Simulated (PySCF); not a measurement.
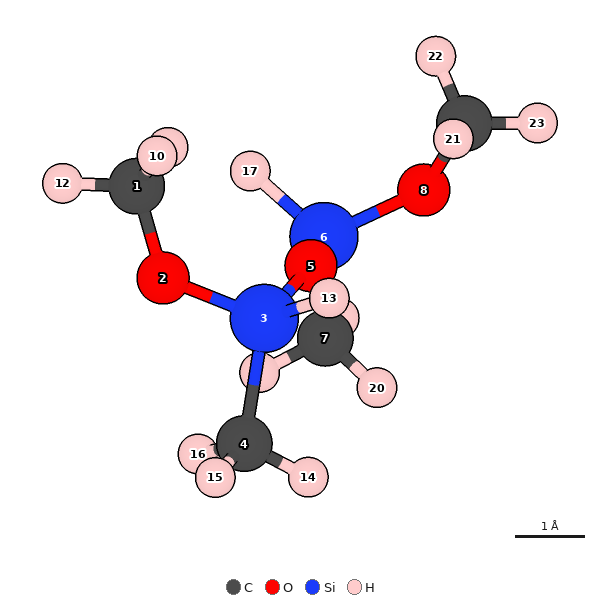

The input geometry (ball-and-stick view, seen at a tilt; atoms are numbered from 1 in the order of the input). Bond lengths as drawn: C–H 1.08 to 1.09 Å, C–O 1.40 Å, C–Si 1.89 Å, H–Si 1.46 to 1.47 Å and O–Si 1.62 to 1.63 Å.

# NMR shielding calculation, with input and output: C4H14O3Si2

C4H14O3Si2, computed with GIAO PBE0/pcSseg-1 NMR shielding, non-relativistic, gas phase (PySCF 2.14.0).

The geometry comes from this level: GFN2-xTB. Figures and captions count atoms from 1; the log counts them from 0 in places.

Input:
```
{"job": {"xc": "PBE0", "basis": "pcSseg-1", "kind": "nmr", "pop": false}, "charge": 0, "multiplicity": 1}
C     -2.398890     1.272941    -1.606073
O     -2.517072     0.381321    -0.535224
Si    -1.515668     0.219379     0.732409
C     -2.034627    -1.410403     1.527016
O      0.035897     0.217989     0.243282
Si     1.363708    -0.369007    -0.488097
C      1.720858    -2.156397    -0.004603
O      2.654706     0.464550     0.030730
C      2.783621     1.851609     0.154458
H     -2.723926     2.272246    -1.306546
H     -1.364564     1.327942    -1.952854
H     -3.036557     0.914592    -2.415158
H     -1.540164     1.384981     1.619069
H     -1.404308    -1.627295     2.382483
H     -3.061140    -1.371005     1.873552
H     -1.950453    -2.241350     0.832876
H      1.134884    -0.169552    -1.924205
H      0.925161    -2.806231    -0.352492
H      2.649693    -2.505241    -0.441508
H      1.796283    -2.272164     1.072508
H      1.881662     2.288122     0.588328
H      2.960010     2.305767    -0.823896
H      3.636134     2.054191     0.804024
```

The first line tells a small driver script what to run in PySCF; the rest is the geometry in Å.

Machine: 1 CPU thread, shared host.

Launch command:
```bash
OMP_NUM_THREADS=1 python <driver script> task.json out
```

Output:
```
coarse grid: 19536 points
cycle   1  E = -964.6134386616  dE =  1.001e+00  |g| = 1.163e+00  |ddm| = 4.174e+00
cycle   2  E = -964.3248833278  dE =  2.886e-01  |g| = 1.706e+00  |ddm| = 2.302e+00
cycle   3  E = -964.8551659112  dE = -5.303e-01  |g| = 1.302e-01  |ddm| = 1.572e+00
cycle   4  E = -964.8581371773  dE = -2.971e-03  |g| = 5.100e-02  |ddm| = 1.247e-01
cycle   5  E = -964.8587721137  dE = -6.349e-04  |g| = 7.918e-03  |ddm| = 4.331e-02
cycle   6  E = -964.8587822141  dE = -1.010e-05  |g| = 4.012e-03  |ddm| = 7.927e-03
cycle   7  E = -964.8587849075  dE = -2.693e-06  |g| = 5.911e-04  |ddm| = 2.762e-03
final grid: 177520 points
cycle   8  E = -964.9415428745  dE = -3.037e-05  |g| = 1.438e-02  |ddm| = 2.285e-02
cycle   9  E = -964.9415090747  dE =  3.380e-05  |g| = 1.992e-02  |ddm| = 2.029e-02
cycle  10  E = -964.9415817527  dE = -7.268e-05  |g| = 1.582e-03  |ddm| = 1.271e-02
cycle  11  E = -964.9415822792  dE = -5.265e-07  |g| = 1.358e-04  |ddm| = 1.382e-03
cycle  12  E = -964.9415822830  dE = -3.789e-09  |g| = 5.049e-05  |ddm| = 1.801e-04
cycle  13  E = -964.9415822835  dE = -4.900e-10  |g| = 1.854e-05  |ddm| = 5.877e-05
```

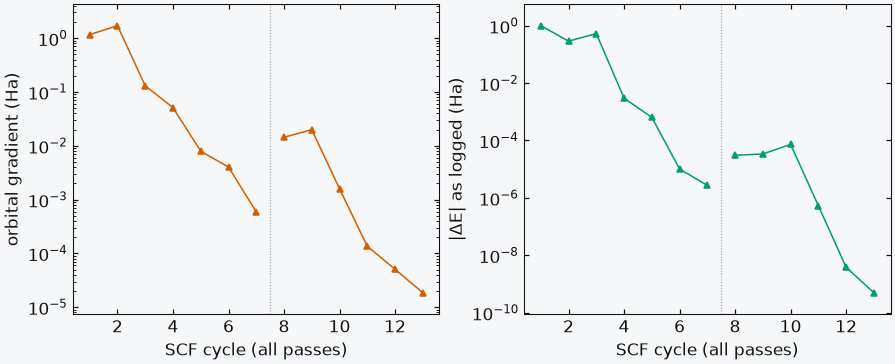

Convergence of the self-consistent field: orbital gradient and size of the energy change against the SCF cycle. The dotted line marks the change from a coarse to the final integration grid. The first 7 cycles use a coarse grid, the final grid takes over at cycle 8, and the field converges after 13 cycles in all.

```
converged SCF energy = -964.9415822835

GIAO shielding tensors (ppm)
atom      isotropic    diamagn.    paramagn.     s11        s22        s33       span
  0 C      134.554     245.242    -110.688    107.131    112.203    184.328     77.197
  1 O      297.632     398.245    -100.613    230.043    314.901    347.952    117.910
  2 Si     376.865     883.496    -506.631    346.415    372.324    411.857     65.442
  3 C      186.199     257.388     -71.189    179.872    182.661    196.064     16.192
  4 O      239.905     405.572    -165.667    201.085    239.957    278.673     77.588
  5 Si     378.275     883.608    -505.334    343.104    377.589    414.130     71.026
  6 C      185.872     257.824     -71.952    178.822    182.834    195.960     17.137
  7 O      300.186     398.002     -97.816    232.437    318.507    349.614    117.177
  8 C      134.829     244.497    -109.668    107.220    112.572    184.695     77.475
  9 H       27.904      28.840      -0.936     23.827     25.312     34.574     10.747
 10 H       27.707      32.625      -4.918     22.339     27.700     33.083     10.744
 11 H       27.736      28.547      -0.810     23.473     25.326     34.411     10.938
 12 H       26.733      31.784      -5.051     23.092     24.801     32.306      9.214
 13 H       31.896      33.113      -1.216     27.514     30.005     38.169     10.655
 14 H       31.617      29.266       2.351     27.052     28.763     39.036     11.984
 15 H       31.585      33.981      -2.396     27.891     29.755     37.109      9.218
 16 H       26.535      33.018      -6.483     22.841     25.210     31.555      8.714
 17 H       31.953      34.105      -2.151     27.434     30.443     37.983     10.549
 18 H       31.594      29.896       1.698     26.927     28.832     39.023     12.095
 19 H       31.524      33.377      -1.853     28.061     29.282     37.228      9.167
 20 H       27.662      31.566      -3.904     22.466     27.263     33.256     10.790
 21 H       27.934      28.889      -0.955     23.923     25.265     34.613     10.690
 22 H       27.741      27.754      -0.012     23.292     25.417     34.516     11.224
```

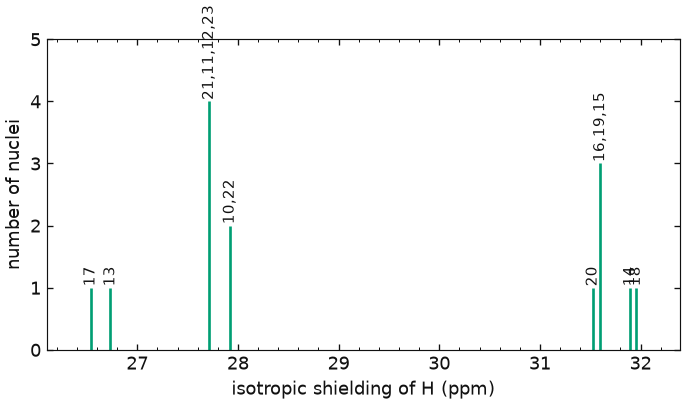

Isotropic shieldings of the hydrogen nuclei in this fixed geometry, labelled by atom number; shielding grows to the right, so chemical shift grows to the left. The least shielded is H17 (26.5 ppm), the most shielded H18 (32.0 ppm).

Summary:

- outcome: converged
- total energy: −964.941582 hartree
- HOMO: −7.95 eV
- LUMO: 1.27 eV
- dipole moment: 0.86 D
- isotropic shielding, C: 134.6 to 186.2 ppm
- isotropic shielding, O: 239.9 to 300.2 ppm
- isotropic shielding, Si: 376.9 to 378.3 ppm
- isotropic shielding, H: 26.5 to 32.0 ppm
- wall time: 46 s
- peak memory: 1.4 GiB

Hardware: one thread of Arm Neoverse V1. The machine was shared with other jobs.
